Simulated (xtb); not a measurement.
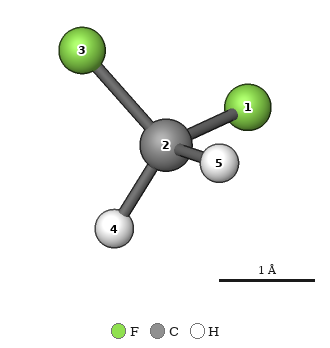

Fig. 1: The input geometry (ball-and-stick view, seen at a tilt; atoms are numbered from 1 in the order of the input).

# Polarizability calculation of CH$_{2}$F$_{2}$

CH$_{2}$F$_{2}$, SMILES FCF, computed with PTB (xtb 6.7.1 later snapshot).

The geometry comes from this level: PBE0-D4/def2-TZVP.

## Input (geom.xyz)
```
5
start
F     -1.07330     0.19120     0.69830
C      0.01010    -0.01690    -0.08230
F      1.09050    -0.17920     0.71320
H     -0.14270    -0.93290    -0.65950
H      0.16530     0.86420    -0.71110
```

Machine: 1 thread of Arm Neoverse N1, 98 GiB of memory available, shared host.

Run as:
```bash
xtb geom.xyz --ptb --alpha > xtb.out
```

## The program's output
```
* xtb version 6.7.1
   ID    Z sym.   atoms
    1    9 F      1, 3
    2    6 C      2
    3    1 H      4, 5

           -------------------------------------------------
          |                Calculation Setup                |
           -------------------------------------------------

          program call               : xtb geom.xyz --ptb --alpha
          coordinate file            : geom.xyz
          omp threads                :                     1

           -------------------------------------------------
          |                      P T B                      |
           -------------------------------------------------

                              @@@ @

          ...................................................
          :                      SETUP                      :
          :.................................................:
          :  # atomic orbitals                  49          :
          :  # shells                           21          :
          :  # electrons                        20          :
          :  # open shells                       0          :
          :  max. iterations                     2          :
          :  Hamiltonian                       PTB          :
          :  PC potential                    false          :
          :  electronic temp.          300.0000000     K    :
          :  -> integral cutoff          0.2500000E+02      :
          :  verbosity level                     2          :
          ...................................................

          --- Calculation progress: ---
              1st iteration...
              2nd iteration...
          --- Two-step SCF done. ---

           -------------------------------------------------
          |                Property Printout                |
           -------------------------------------------------

    * Orbital Energies and Occupations

         #    Occupation            Energy/Eh            Energy/eV
      -------------------------------------------------------------
         1        2.0000           -1.4344471             -39.0333
         2        2.0000           -1.3243288             -36.0368
         3        2.0000           -0.8966545             -24.3992
         4        2.0000           -0.6905184             -18.7900
         5        2.0000           -0.6766293             -18.4120
         6        2.0000           -0.6748027             -18.3623
         7        2.0000           -0.5515207             -15.0076
         8        2.0000           -0.5237177             -14.2511
         9        2.0000           -0.5102720             -13.8852
        10        2.0000           -0.4477155             -12.1830 (HOMO)
        11                          0.1929493               5.2504 (LUMO)
        12                          0.2014718               5.4823
        13                          0.2608322               7.0976
        14                          0.2763632               7.5202
        15                          0.4303388              11.7101
        16                          0.4441365              12.0856
        17                          0.5516276              15.0106
        18                          0.5950658              16.1926
        19                          0.5999083              16.3243
        20                          0.7154040              19.4671
        21                          0.7224943              19.6601
       ...                                ...                  ...
        49                        110.4326810            3005.0262
      -------------------------------------------------------------
                  HL-Gap            0.6406648 Eh           17.4334 eV
             Fermi-level            0.0000000 Eh            0.0000 eV

    * Atomic partial charges (q)     Shell populations (p)
    ------------------------------------------------------------------------------------
      #  sym   q                     1          2          3          4          5
    ------------------------------------------------------------------------------------
      1  F    -0.10301               1.27581    0.45781    3.96459    1.34487    0.05993
      2  C     0.08784               0.52473    0.24213    1.97546    0.60019    0.56964
      3  F    -0.10303               1.27581    0.45781    3.96460    1.34487    0.05993
      4  H     0.05910               0.68687    0.13883    0.11521
      5  H     0.05910               0.68686    0.13885    0.11518
    ------------------------------------------------------------------------------------
      total:   0.00000

Wiberg/Mayer (AO) data.
largest (>0.10) Wiberg bond orders for each atom

 ---------------------------------------------------------------------------
     #   Z sym  total        # sym  WBO       # sym  WBO       # sym  WBO
 ---------------------------------------------------------------------------
     1   9      1.114 --     2      1.054
     2   6      4.033 --     1      1.054     3      1.054     4      0.963
                             5      0.963
     3   9      1.114 --     2      1.054
     4   1      0.993 --     2      0.963
     5   1      0.993 --     2      0.963
 ---------------------------------------------------------------------------

Topologies differ in total number of bonds
Writing topology from bond orders to xtbtopo.mol

 --------------------------------------
    Molecular dipole moment (a.u.)
    X        Y        Z
 --------------------------------------
    0.0014  -0.0217  -0.7439
 --------------------------------------
    Total dipole moment (a.u. / Debye):
    0.7442   1.8916

 --------------------------------------
    Molecular quadrupole tensor: (a.u.)
         X         Y         Z
    X   -2.3480
    Y    2.1248    2.3381
    Z   -0.1158   -0.1056    0.0099

 --------------------------------------
    Numerical polarizability tensor: (a.u.)
         X         Y         Z
    X   14.1325   -0.1880    0.0071
    Y   -0.1880   13.0590    0.0032
    Z    0.0071    0.0032   13.2005
 --------------------------------------
    Total isotropic dipole polarizability (a.u. / Å³):
   13.4640   1.9952

------------------------------------------------------------------------
------------------------------------------------------------------------
 total:
 *  cpu-time:     0 d,  0 h,  0 min,  0.017 sec
 * ratio c/w:     0.998 speedup
 SCF:
 *  cpu-time:     0 d,  0 h,  0 min,  0.016 sec
 * ratio c/w:     0.998 speedup
```

## Standard error
```
normal termination of xtb
```

## Key numbers

| quantity | value |
| --- | --- |
| outcome | converged |
| electrons treated | 20 |
| HOMO | −12.18 eV |
| LUMO | 5.25 eV |
| dipole moment | 1.89 D |
| peak memory | 0.072 GiB |
